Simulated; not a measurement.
# Electron–phonon scattering in Pd(111) film of 3 layers, part 3 of 4

How good a conductor is Pd(111) film of 3 layers when only phonons scatter, and how much computing does the answer need?

DFT LDA, scalar-relativistic, plane waves, PAW.

So far. Step 4 (Phonons: q 2×2×1, k 8×8×1): Among the solved wavevectors the lowest mode, translations apart, is 30.3 cm⁻¹, so these are real on this k mesh. Step 5 (Electron–phonon run: q 2×2×1, k 8×8×1, scattering …): The run stops because a mode is imaginary on the scattering mesh, where no scattering rate is defined; denser k meshes, other smearings and, between solved wavevectors, finer q meshes show whether the instability is real.

**6. Electron–phonon run: q 3×3×1, k 9×9×1, scattering 18×18×1**

The next rung changes the q mesh, which sets the reach of the force constants and couplings; the k mesh of the density and its response; the scattering mesh, which samples the Fermi surface.

File input.yaml:

```yaml
crystal:
  lattice:
    - [2.6436031645, -2.7744e-06, 0.0]
    - [-1.3217991796, 2.2894288852, 0.0]
    - [0.0, 0.0, 32.7835731424]
  atoms:
    - { symbol: Pd, position: [0.0, 0.0, 0.1668653671] }
    - { symbol: Pd, position: [0.3333333333, 0.6666666667, 0.2362736657] }
    - { symbol: Pd, position: [0.6666666667, 0.3333333333, 0.3056819643] }
  periodic: [true, true, false]
kpoints:
  mp_grid: { grid: [9, 9, 1] }
hamiltonian:
  xc: lda
scf:
  occupations: { method: methfessel_paxton, width: 0.2 }
output:
  eigenvalues: true
phonons:
  method: dfpt
  qmesh: [3, 3, 1]
  temperatures: { t_max: 1000, t_step: 50 }
  qpath:
    path:
      - [0.0, 0.0, 0.0]
      - [0.5, 0.0, 0.0]
      - [0.33333333, 0.33333333, 0.0]
      - [0.0, 0.0, 0.0]
    npoints: 10
  electrical_resistivity:
    mesh: [18, 18, 1]
    temperatures: [20.0, 50.0, 77.0, 100.0, 150.0, 200.0, 300.0, 400.0, 600.0, 800.0]
```

Run with:

```sh
> dft run input.yaml --threads 4 --pin off --max-ram 16384MiB --backend cpu --events-out ev --progress --plain --runs-dir out
```

Numbers of over 12 decimals in the logs are rounded to 6 here.

What it wrote:

```text
[...]
Crystal: 3 atoms, lattice volume = 198.417 Å³
Basis set: ecut = 420 eV, 3955 PW (Γ), exchange–correlation on 36×36×450 points (8 copies of the dense FFT grid, shifted against one another)
Bands: 33, of which v1, the nominal top of the filled ones, is band 27 counted from 1 (26 counted from 0)
Symmetry: 12 space group operations
k-points: 12 of 81 (irreducible under 6 space group operations, time reversal used)
[...]
SCF iter   1: F=—  HF=-20532.372973 eV  |F-HF|=—  |Δ(HF+E_count)|=         —  Δρ=1.13e-2  dr2=6.33e-1  ethr=1.77e-3  ⟨swp⟩=14.7  Hψ=3064  notcnv=0
[...]
SCF iter  16: F=-20532.314484 eV  HF=-20532.314484 eV  |F-HF|=1.75e-10  |Δ(HF+E_count)|=  8.00e-11  S|Δr|=    0.00e0  Δρ=3.14e-8  dr2=2.30e-12  ethr=1.00e-12  ⟨swp⟩=23.0  Hψ=3604  notcnv=0
SCF 1 converged in 16 iterations: F = -20532.314484 eV  dr2 = 2.30e-12
[...]
WARN: eigensolver did not converge (k=5): 1 band(s) unlocked after 2 eigensolves, warm-restarted (20 sweeps on the last) at ethr=2.18e-12 eV (storage-precision floor; scheduled 1.00e-12 eV) (lowest unlocked band 32, counted from 0; max residual 1.14e-5 eV among the unlocked bands, 1.14e-5 eV over every band; other slots of this pass that fall short are told together in one closing line; warning suppressed until the next SCF loop or pass starts)
WARN: eigensolver did not converge in 4 slots of this pass, the one above among them; of largest residual over every band (k=10): 1 band(s) unlocked (lowest unlocked band 32, counted from 0; max residual 3.88e-4 eV among the unlocked bands, 3.88e-4 eV over every band); of lowest unlocked band (k=5): band 32
[...]
k-points: 12 of 81
SCF iter   1: F=—  HF=-20532.372973 eV  |F-HF|=—  |Δ(HF+E_count)|=         —  Δρ=1.13e-2  dr2=6.33e-1  ethr=1.77e-3  ⟨swp⟩=14.7  Hψ=3064  notcnv=0
[...]
SCF iter  16: F=-20532.314484 eV  HF=-20532.314484 eV  |F-HF|=1.16e-10  |Δ(HF+E_count)|=  1.02e-10  S|Δr|=    0.00e0  Δρ=3.12e-8  dr2=2.23e-12  ethr=1.00e-12  ⟨swp⟩=4.8  Hψ=1153  notcnv=0
SCF 2 converged in 16 iterations: F = -20532.314484 eV  dr2 = 2.23e-12
[...]
SCF converged after 16 iterations
[...]
Free energy (F): -20532.314484 eV
[...]
Internal energy: -20532.312632 eV  (E = F + TS)
E sigma→0 (E₀):  -20532.314021 eV
Entropy (-TS):   -0.001852 eV (-0.617 meV/atom)
Fermi energy:    -5.762113 eV
[...]
--- Band table (eV; the first three rows and the last of 12) ---
  k-point 0: bands = [... 23 lower, -6.8762, -6.8762, -6.2325, -6.2325, -5.9727, -5.8133, -5.8133, -4.6396, ... 2 higher]
  k-point 1: bands = [... 23 lower, -7.1672, -6.9959, -6.9167, -6.5049, -6.2680, -5.8153, -4.9696, -3.3289, ... 2 higher]
  k-point 2: bands = [... 23 lower, -7.4729, -7.2268, -6.9714, -6.3779, -6.1901, -5.8284, -3.7517, -1.3866, ... 2 higher]
  k-point 11: bands = [... 23 lower, -7.3189, -6.1551, -6.1551, -6.0678, 1.4832, 1.4832, 1.7242, 2.3916, ... 2 higher]
[...]
ASR residual: 4.121e-5 → 0.000e0 eV/Å²; symmetrization residual: 8.602e-7 eV/Å²
[...]
ASR residual per site (eV/Å²): 4.05e-5 2.12e-5 4.12e-5
  Γ frequencies (cm⁻¹): 0.00 0.00 0.00 32.45 32.45 79.10 79.10 122.77 212.23
--- Phonons (arbitrary-q DFPT): 3 irreducible q on the 3×3×1 mesh ---
[...]
interpolated dispersion: 31 rows × 9 modes
[...]
zero-point energy: 0.083733 eV/cell   skipped modes (ω ≤ 0): 3   left out of the sums: 4.57e-4 of the cell's modes: C_V's classical limit lies that fraction below 3 k_B per atom; for a crystal, a wire or a layer, F and S can be off by more, and a phonons.interpolated_qmesh denser along its periods is the remedy for the sampling
--- Electrical resistivity: potentials and phonons of a 3×3×1 supercell ---
  scattering by harmonic phonons alone, with no dipole-dipole term; scattering by other electrons, impurities, surfaces and spin disorder is left out, and so is spin–orbit coupling
  the resistivity is that of a variational response, whose dependence on the energy is improved iteratively
  tensors lie in the sheet's plane, the Hall coefficient along its normal; that, the resistivity and the plasma energy are of the whole cell, vacuum included; the cell is 32.784 Å high
  at the Fermi level of each mesh (of a tensor half of its trace):
           mesh   spin    states/(eV spin)  plasma energy (eV)         λ      λ_tr    ħω_log (meV)
        18×18×1                     2.0632              3.2384    0.3031    0.3322          11.567
          9×9×1                     2.2785              3.2583    0.3370    0.3668          10.856
  resistivity on the deck's mesh, µΩ·cm:
     T (K)       trace/2  mesh converged            xx            yy            zz    lowest order   relaxation time
     20.00     1.2860e-1              no     1.2860e-1     1.2860e-1      0.0000e0       2.4894e-1         1.7292e-1
     50.00      2.0346e0              no      2.0346e0      2.0346e0      0.0000e0        2.7429e0          2.0872e0
     77.00      5.4475e0              no      5.4475e0      5.4475e0      0.0000e0        6.4288e0          5.3606e0
    100.00      8.7283e0              no      8.7283e0      8.7283e0      0.0000e0        9.8980e0          8.4967e0
    150.00      1.5857e1              no      1.5857e1      1.5857e1      0.0000e0        1.7777e1          1.5346e1
    200.00      2.2676e1              no      2.2676e1      2.2676e1      0.0000e0        2.5770e1          2.1936e1
    300.00      3.5531e1              no      3.5531e1      3.5531e1      0.0000e0        4.1472e1          3.4434e1
    400.00      4.7785e1              no      4.7785e1      4.7785e1      0.0000e0        5.6681e1          4.6428e1
    600.00      7.0943e1              no      7.0943e1      7.0943e1      0.0000e0        8.5733e1          6.9443e1
    800.00      9.0541e1              no      9.0541e1      9.0541e1      0.0000e0        1.1258e2          8.9657e1
  sheet resistance at 20 K: 0.3923 Ω
  mean free path at 20 K (of a tensor half of its trace): 3221 nm by what each carries, 1540 by the Fermi surface alone
  Hall coefficient in a weak field at 20 K (along the normal): -1.900e-10 m³/C (as a tensor it moves by 15.8 % between the two finest meshes); by each state's relaxation time: (none: it, or that of a finer mesh, parts from a neighbouring mesh's by over half of the finer one's); by a constant relaxation time: 1.577e-10 m³/C
  sheet resistance at 50 K: 6.206 Ω
[...]
sheet resistance at 77 K: 16.62 Ω
[...]
sheet resistance at 100 K: 26.62 Ω
[...]
sheet resistance at 150 K: 48.37 Ω
[...]
sheet resistance at 200 K: 69.17 Ω
[...]
sheet resistance at 300 K: 108.4 Ω
[...]
sheet resistance at 400 K: 145.8 Ω
[...]
sheet resistance at 600 K: 216.4 Ω
[...]
sheet resistance at 800 K: 276.2 Ω
[...]
the resistivity times a path that all electrons share, by the Fermi surface of the deck's mesh alone (half of the trace): 1.981e-15 Ω·m²
  not converged in the mesh (λ; λ_tr; the resistivity at 20 K by 3.23 %; the resistivity at 50 K by 3.79 %; the resistivity at 77 K by 5.96 %; the resistivity at 100 K by 7.44 %; the resistivity at 150 K by 9.26 %; the resistivity at 200 K by 10.67 %; the resistivity at 300 K by 12.94 %; the resistivity at 400 K by 14.03 %; the resistivity at 600 K by 13.37 %; the resistivity at 800 K by 12.76 %): between neighbourin [...]
  vibrations of 9 cells: unjudged by the run; compare a larger repeat
  the changes of the potential over all sites missed a rigid shift's by 0.58 % (the site terms' by 0.00 %)
  at the force constants' own smearing the fine mesh and the k-points of their solves give squared frequencies that differ by 20.6 % of the larger at the most, at (0, 0, 0)
```

It took 4.8 min on 4 threads of Arm Neoverse V1, shared host; peak memory 2.2 GiB.

Numbers from this step:

- zero point energy: 0.08373 eV/cell
- share of imaginary modes in the plain interpolation between solved wavevectors: 0
- highest frequency, solved or plainly interpolated: 254.9 cm⁻¹
- cell height: 32.78 Å
- sheet resistance 300K: 108.4 Ω/square, mean in the plane
- resistivity at 300 K: 35.53 μΩ cm, mean of the axes, of the whole cell with its vacuum
- coupling constant λ: 0.3031
- density of states at the Fermi level: 2.063 states/eV a spin and cell
- log mean phonon energy ħω_log: 11.57 meV
- transport coupling constant λ_tr: 0.3322, 0.3322, 0 (xx, yy, zz)
- Drude plasma energy: 3.238, 3.238, 0 eV (xx, yy, zz), of the whole cell with its vacuum
- second-moment phonon energy ħω₂: 15.53 meV, from the broadened α²F curve

The Eliashberg function α²F has structure finer than the step of the table below, so its rows give means over 2 meV, whole bins alone (the curve runs from 0.125 to 31.8 meV). Peaks (meV: height): α²F 12.1: 0.143, 12.9: 0.299, 17.4: 0.293, 19.9: 0.200, 20.4: 0.190, 25.4: 0.0931; α²F tr 12.1: 0.162, 12.9: 0.415, 17.4: 0.422, 19.9: 0.257, 20.4: 0.259, 25.9: 0.143.

The Eliashberg function α²F by phonon energy; means over each step:

| phonon energy (meV) | α²F | α²F tr |
| --- | --- | --- |
| 2 | 0.00668 | 0.00374 |
| 4 | 0.0212 | 0.0141 |
| 6 | 0.0378 | 0.0255 |
| 8 | 0.0476 | 0.0365 |
| 10 | 0.0632 | 0.0554 |
| 12 | 0.134 | 0.158 |
| 14 | 0.0918 | 0.111 |
| 16 | 0.0836 | 0.115 |
| 18 | 0.126 | 0.164 |
| 20 | 0.142 | 0.189 |
| 22 | 0.0673 | 0.0882 |
| 24 | 0.0374 | 0.0492 |
| 26 | 0.0742 | 0.116 |
| 28 | 0.0733 | 0.117 |
| 30 | 0.0338 | 0.0458 |

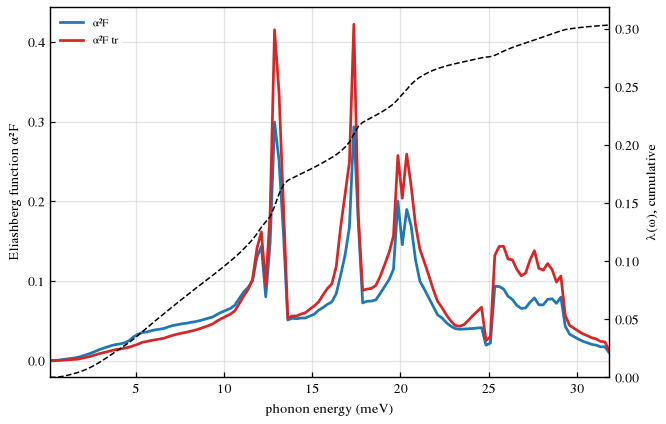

Eliashberg function α²F against phonon energy. The dashed line is the running λ.

Of the whole cell with its vacuum, so only the sheet resistance is a property of the layer; the means are those of the plane. Resistivity, by row:

```csv
T (K),ρ_xx (μΩ cm),ρ_yy,ρ_zz,"ρ by Ziman's lowest order, mean","ρ by relaxation times, mean",within 2 % of the coarser mesh
20,0.1286,0.1286,-,0.2489,0.1729,no
50,2.035,2.035,-,2.743,2.087,no
77,5.448,5.448,-,6.429,5.361,no
100,8.728,8.728,-,9.898,8.497,no
150,15.86,15.86,-,17.78,15.35,no
200,22.68,22.68,-,25.77,21.94,no
300,35.53,35.53,-,41.47,34.43,no
400,47.79,47.79,-,56.68,46.43,no
600,70.94,70.94,-,85.73,69.44,no
800,90.54,90.54,-,112.6,89.66,no
```

Some states were left unconverged by the eigensolver. By its own test the run is not converged in the mesh. λ = 0.303 and 108 Ω per square at 300 K. The run's own test puts 13 % between its two finest meshes on the component of the resistivity at 300 K that moves most, so it is not converged. By the run's own test λ moves by 11 % between its two finest scattering meshes.

[end of part 3 of 4]

[Logs are printed without paths, hosts, clocks, repeated set-up lines and the standing remarks that a program may print on its own settings, such as how far it seeks lower states.]

[Hosts, paths, dates, database ids (printed as entryN), source tags and the programs' standing remarks are cut or masked in the printed files.]
